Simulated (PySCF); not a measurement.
C$_{2}$H$_{8}$OSSi (SMILES COC[SiH2]S)

Input

```
{"job": {"kind": "nmr", "xc": "PBE0", "basis": "pcSseg-1"}, "charge": 0, "multiplicity": 1}
C     -1.861486     0.869685     0.347122
O     -0.527365     0.472333     0.525339
C     -0.133156    -0.584996    -0.328670
Si     1.656711    -0.994464     0.180296
S      2.797898     0.808919     0.017493
H     -2.550959     0.041048     0.551522
H     -2.033446     1.225739    -0.676633
H     -2.047853     1.678804     1.051106
H     -0.221538    -0.277181    -1.380180
H     -0.793644    -1.450937    -0.192264
H      1.668920    -1.454558     1.564177
H      2.253977    -1.944458    -0.748335
H      1.787552     1.610552     0.314115
```

Run with:

```sh
OMP_NUM_THREADS=1 python probes_run.py task.json out
```

Geometry: GFN2-xTB.

All numbers below come from PBE0/pcSseg-1, SCF density, gas phase, non-relativistic (PySCF 2.14.0).

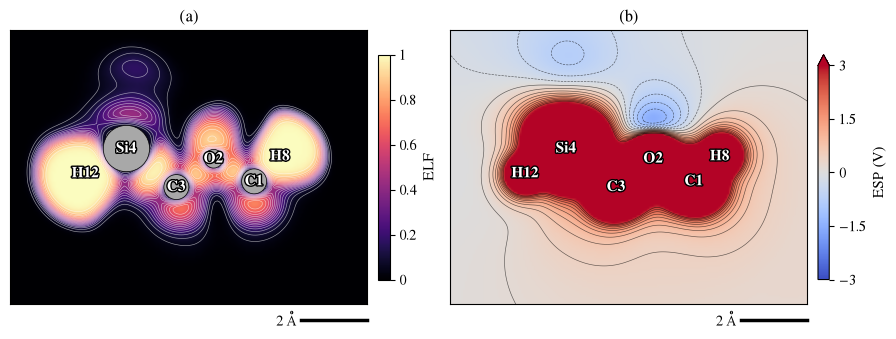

Figure 1. (a) electron localisation function; (b) electrostatic potential on the plane of atoms O2, C3 and Si4. Grey discs cover the atomic cores in the ELF map.

Question: Interpret the plot.

Answer: The plane passes through C, O, Si and H nuclei.
C–O (1.40 Å): the ELF peaks at about 0.90 between the atoms; a shared but strongly polarised pair.
C–Si (1.91 Å): the ELF peaks at about 1 between the atoms; a shared electron pair.
C–H (1.09 Å): the ELF climbs to about 1 towards the hydrogen, as it does in any bond to H; an ordinary covalent bond to hydrogen.
Si–H (1.46 Å): the ELF climbs to about 1 towards the hydrogen.
The ELF also peaks beside O2, away from the bonds: lone-pair regions.
In this plane, outside the dense part of the molecule, the potential is most negative (−1.5 V) near O2.

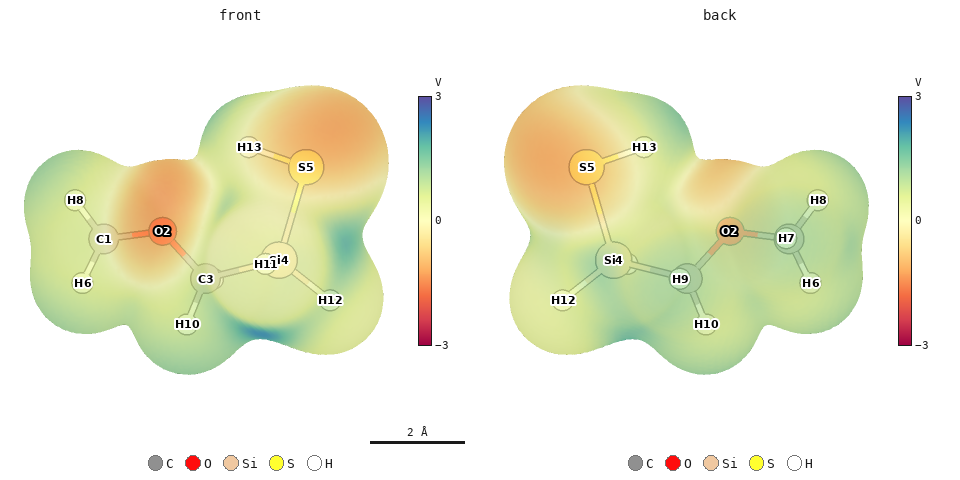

Figure 2. The electrostatic potential painted on the density surface at 0.004 e/bohr³, seen from the front and from behind; the colour scale runs from red (negative) to blue (positive).

Question: Which sites attract a positive test charge, and which a negative one?

Answer: A positive charge is drawn to the negative regions and a negative charge to the positive ones. The most negative region (about −1.3 V) lies over O2, the most positive (about +2.1 V) over Si4. O2 is a likely acceptor of a hydrogen bond.

Cost: the PBE0/pcSseg-1 NMR shielding run behind this (13 atoms in its input) took 33 s on one thread of Arm Neoverse N1, with a peak memory of 0.69 GiB. The host was shared, so the time is rough.
